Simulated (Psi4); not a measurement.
# BCl3 (boron trichloride): PBE/6-311+G(d,p)

Aim: the vertical ionisation energy of BCl3 (boron trichloride) at PBE/6-311+G**, from 2 runs. 

The results are computed with Psi4 1.11.

1 further run of the same task is left out (it didn't finish).

### 1 The structure to begin with

BCl3 has 4 atoms, charge 0, and is taken as a singlet. SMILES: `ClB(Cl)Cl`. Geometry: relaxed at PBE0-D4/def2-TZVP.

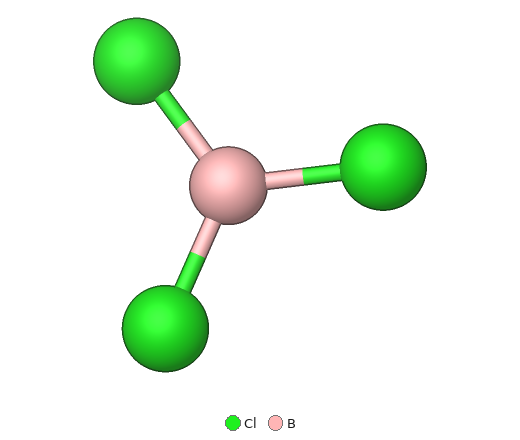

Viewed from a chosen angle; chlorine green, boron pink.

### 2 The energy at PBE/6-311+G(d,p)

The input, job.inp:

```
memory 2200 MB

molecule {
  0 1
  Cl    -0.48739816     0.97593016     3.09601390
  B      0.00000000     0.00000000    -0.00001890
  Cl     1.78014091    -2.68919366    -0.61227126
  Cl    -1.29276164     1.71324460    -2.48370484
  units au
  symmetry c1
  no_reorient
  no_com
}

set {
  basis                6-311+G**
  puream               true
  e_convergence        1e-09
  d_convergence        1e-08
  scf_type             pk
  dft_radial_points    99
  dft_spherical_points 590
}

energy_value, wavefunction = energy('pbe', return_wfn=True)
oeprop(wavefunction, 'MAYER_INDICES', 'WIBERG_LOWDIN_INDICES', 'LOWDIN_CHARGES')
```

The run is started by

```bash
$ psi4 -i job.inp -o job.out -n 1
```

job.out:

```text
[...]
  Running in c1 symmetry.
[...]
  Nuclear repulsion =  230.173161837595160
[...]
  Multiplicity = 1
[...]
  Nalpha       = 28
  Nbeta        = 28
[...]
    Number of basis functions: 112
[...]
   @RKS iter   1: -1404.87139633744391    1.20966e-01   4.78099e-03 DIIS/ADIIS
[...]
   @RKS iter  10: -1405.01104894651257   -5.00222e-12   3.79449e-10 DIIS
[...]
    Orbital Energies [Eh]
    ---------------------
    Doubly Occupied:
       1A   -100.716617     2A   -100.716614     3A   -100.716613
       4A     -9.211775     5A     -9.211772     6A     -9.211735
       7A     -7.035626     8A     -7.035622     9A     -7.035622
      10A     -7.029668    11A     -7.029665    12A     -7.029664
      13A     -7.027094    14A     -7.027090    15A     -7.027090
      16A     -6.645908    17A     -0.827934    18A     -0.780484
      19A     -0.780479    20A     -0.488095    21A     -0.421075
      22A     -0.421073    23A     -0.376819    24A     -0.318366
      25A     -0.318364    26A     -0.314601    27A     -0.314598
      28A     -0.284515
[...]
  @RKS Final Energy: -1405.01104894651257
   => Energetics <=
    Nuclear Repulsion Energy =            230.1731618375951598
    One-Electron Energy =               -2397.2679253059659459
    Two-Electron Energy =                 850.2772049635806297
    DFT Exchange-Correlation Energy =     -88.1934904417223606
    Empirical Dispersion Energy =           0.0000000000000000
    VV10 Nonlocal Energy =                  0.0000000000000000
    Total Energy =                      -1405.0110489465125738
[...]
 Multipole Moments:
 ------------------------------------------------------------------------------------
     Multipole            Electronic (a.u.)      Nuclear  (a.u.)        Total (a.u.)
 ------------------------------------------------------------------------------------
 L = 1.  Multiply by 2.5417464519 to convert [e a0] to [Debye]
 Dipole X            :          0.0002979           -0.0003211           -0.0000232
 Dipole Y            :          0.0003553           -0.0003213            0.0000340
 Dipole Z            :         -0.0005912            0.0005481           -0.0000431
 Magnitude           :                                                    0.0000596
[...]
```

Wall time 15 s (1 thread of Intel Xeon Platinum 8259CL at 2.50GHz (Skylake/Cascade Lake), shared host); peak memory 0.77 GiB.

### 3 The doublet cation: energy and gradient at UPBE/6-311+G(d,p)

The input, job.dat:

```
memory 2200 mb

molecule mol {
  1 2
  Cl    -0.257920     0.516440     1.638340
  B      0.000000     0.000000    -0.000010
  Cl     0.942010    -1.423060    -0.324000
  Cl    -0.684100     0.906610    -1.314320
  units angstrom
  symmetry c1
  no_reorient
  no_com
}

set basis 6-311+G**
set reference uks
set puream true
set e_convergence 1e-09
set d_convergence 1e-08
set scf_type pk
set dft_radial_points 99
set dft_spherical_points 590
set maxiter 100

e_tot, wfn = gradient("pbe", return_wfn=True)
```

The run is started by

```bash
$ psi4 -i job.dat -o job.out -n 1
```

job.out:

```text
[...]
  Running in c1 symmetry.
[...]
  Nuclear repulsion =  230.173161754506793
[...]
  Multiplicity = 2
[...]
  Nalpha       = 28
  Nbeta        = 27
[...]
    Number of basis functions: 112
[...]
   @UKS iter   1: -1404.53562345564342    4.56739e-01   3.66366e-03 ADIIS/DIIS
[...]
   @UKS iter  11: -1404.61204225490496   -8.02629e-11   6.96346e-09 DIIS
[...]
   @S^2 Observed:                7.514149075E-01
[...]
    Orbital Energies [Eh]
    ---------------------
    Alpha Occupied:
       1A   -100.978754     2A   -100.978753     3A   -100.978752
       4A     -9.470891     5A     -9.470890     6A     -9.470853
       7A     -7.293020     8A     -7.293019     9A     -7.293018
      10A     -7.292752    11A     -7.292750    12A     -7.292750
      13A     -7.286176    14A     -7.286176    15A     -7.286175
      16A     -6.878829    17A     -1.074719    18A     -1.029183
      19A     -1.029181    20A     -0.724243    21A     -0.660371
      22A     -0.660369    23A     -0.607036    24A     -0.568561
      25A     -0.568558    26A     -0.547633    27A     -0.547632
      28A     -0.540845
    Alpha Virtual:
[...]
  @UKS Final Energy: -1404.61204225490496
   => Energetics <=
    Nuclear Repulsion Energy =            230.1731617545067934
    One-Electron Energy =               -2383.3072639855372472
    Two-Electron Energy =                 836.3641444045490516
    DFT Exchange-Correlation Energy =     -87.8420844284236324
    Empirical Dispersion Energy =           0.0000000000000000
    VV10 Nonlocal Energy =                  0.0000000000000000
    Total Energy =                      -1404.6120422549049636
[...]
 Multipole Moments:
 ------------------------------------------------------------------------------------
     Multipole            Electronic (a.u.)      Nuclear  (a.u.)        Total (a.u.)
 ------------------------------------------------------------------------------------
 L = 1.  Multiply by 2.5417464519 to convert [e a0] to [Debye]
 Dipole X            :          0.0003065           -0.0003213           -0.0000148
 Dipole Y            :          0.0003323           -0.0003213            0.0000110
 Dipole Z            :         -0.0005373            0.0005480            0.0000107
 Magnitude           :                                                    0.0000213
[...]
  -Total Gradient:
     Atom            X                  Y                   Z
    ------   -----------------  -----------------  -----------------
       1        0.000061433692    -0.000123578979    -0.000392677415
       2       -0.000003547395     0.000005989601    -0.000004523341
       3       -0.000220855040     0.000333284825     0.000076165325
       4        0.000163909481    -0.000216927414     0.000323017370
[...]
```

Run time: 32 s. Hardware: 1 thread of Intel Xeon Platinum 8259CL at 2.50GHz (Skylake/Cascade Lake), shared host; peak memory 0.77 GiB.

### 4 Outcome

At PBE/6-311+G**:

```
                                          quantity           value
                        singlet BCl3: total energy  -1405.01105 Eh
                       singlet BCl3: dipole moment          0.00 D
                         singlet BCl3: HOMO energy        -7.74 eV
                         singlet BCl3: LUMO energy        -2.67 eV
                       singlet BCl3: HOMO–LUMO gap         5.07 eV
                      doublet cation: total energy  -1404.61204 Eh
doublet cation: HOMO energy (highest over α and β)       -14.72 eV
 doublet cation: LUMO energy (lowest over α and β)       -14.00 eV
                              doublet cation: ⟨S²⟩           0.751
          doublet cation: largest force on an atom      0.022 eV/Å
vertical ionisation energy (to the doublet cation)       10.858 eV
```

In words: Removing an electron at fixed nuclei costs 10.86 eV (250 kcal/mol). The negative HOMO energy of the first species, 7.74 eV, lies 3.12 eV below that difference.
